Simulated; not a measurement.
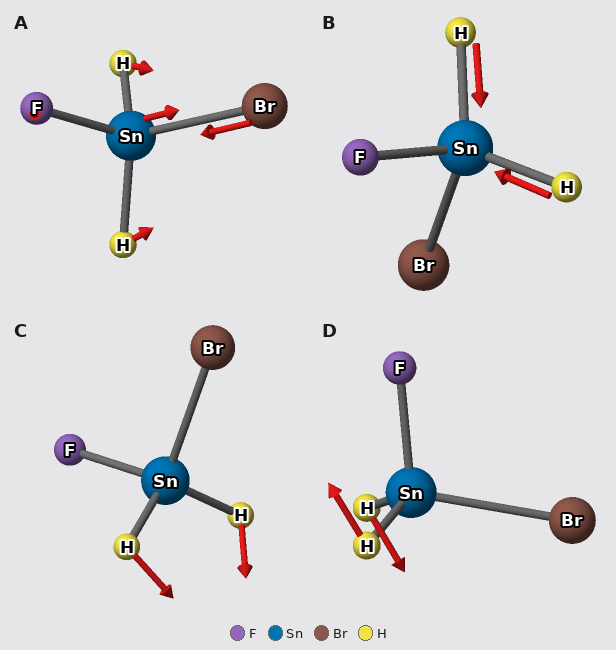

4 normal modes of one molecule or complex, as arrows. Harmonic vibrations computed with RKS PBE0-D4/def2-TZVP, core potentials on Sn at a stationary point of the same level.

Question: Match the panels to the wavenumbers 269 cm⁻¹, 501 cm⁻¹, 667 cm⁻¹, 1983 cm⁻¹.

Answer: A: 269 cm⁻¹, Sn–Br stretching
B: 1983 cm⁻¹, in-phase stretching of 2 Sn–H bonds
C: 667 cm⁻¹, H–Sn–H bending
D: 501 cm⁻¹, F–Sn–H bending

Time and hardware: the PBE0-D4/def2-TZVP vibrational analysis behind this (5 atoms in its input) took 42 s (wall time) on 2 threads of AMD EPYC 7R13. The host was shared with other jobs. The program was a development build.
